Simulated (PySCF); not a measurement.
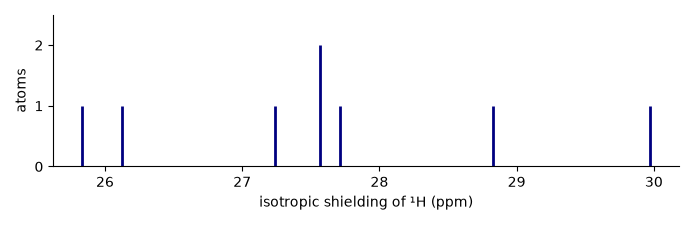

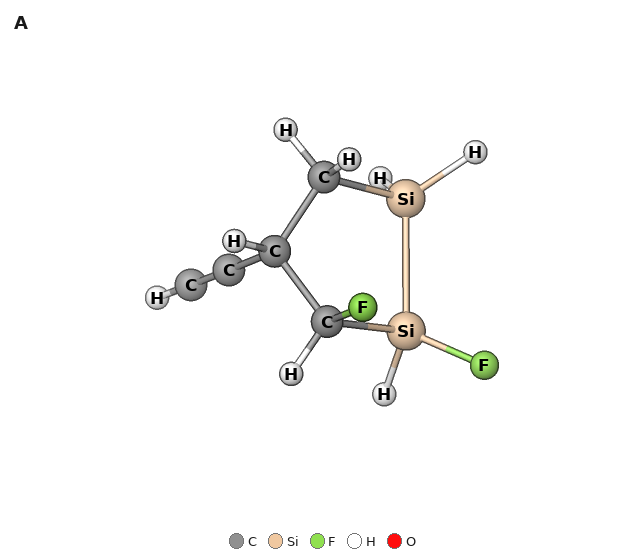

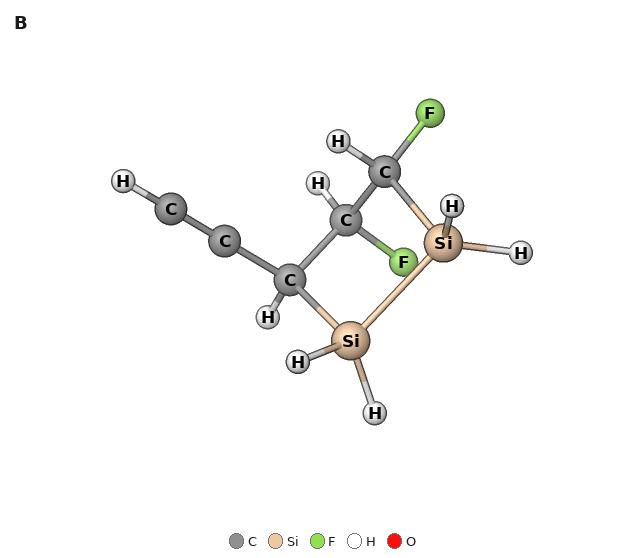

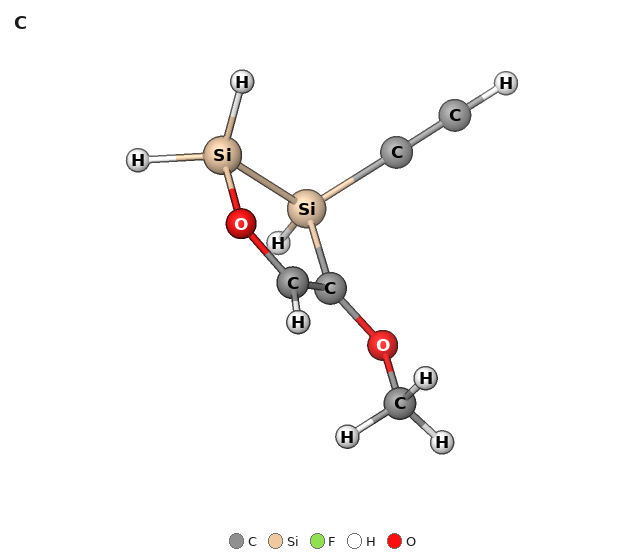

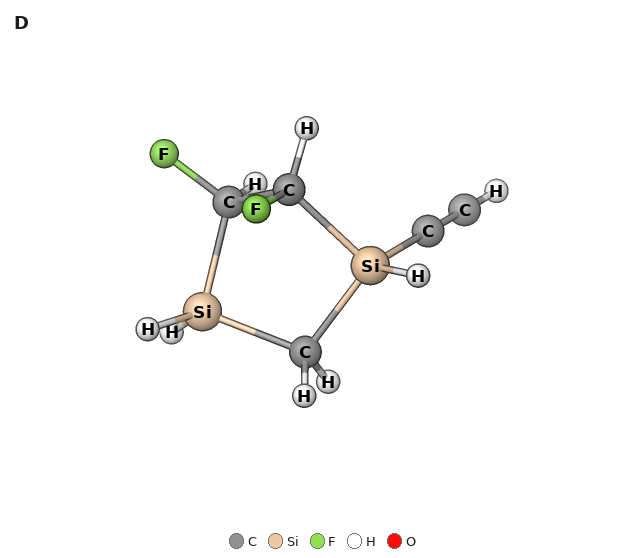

The sticks are computed shieldings of one of the molecules, for one fixed geometry (GFN2-xTB) with near-equal lines merged to their mean. Low shielding means a high chemical shift. Method: GIAO PBE0/pcSseg-1 NMR shielding, non-relativistic, gas phase (PySCF 2.14.0).

Question: Match the spectrum to a structure.

Answer: B, `C#C[C@@H]1[SiH2][SiH2][C@@H](F)[C@H]1F`. Its 8 H atoms give lines at 25.83, 26.12, 27.24, 27.57 (2 atoms), 27.71, 28.83, 29.97 ppm.

The geometry is semi-empirical. Around Si such bond lengths and angles can be off by a tenth of an ångström or more and by several degrees, and values that hang on the shape move with them.

Run times: 4 timed runs behind this (PBE0/pcSseg-1 NMR shielding; inputs of 17 atoms) took 73 to 90 s of wall time each, on one thread of Arm Neoverse N1. The hosts were shared with other jobs, which can slow a run.
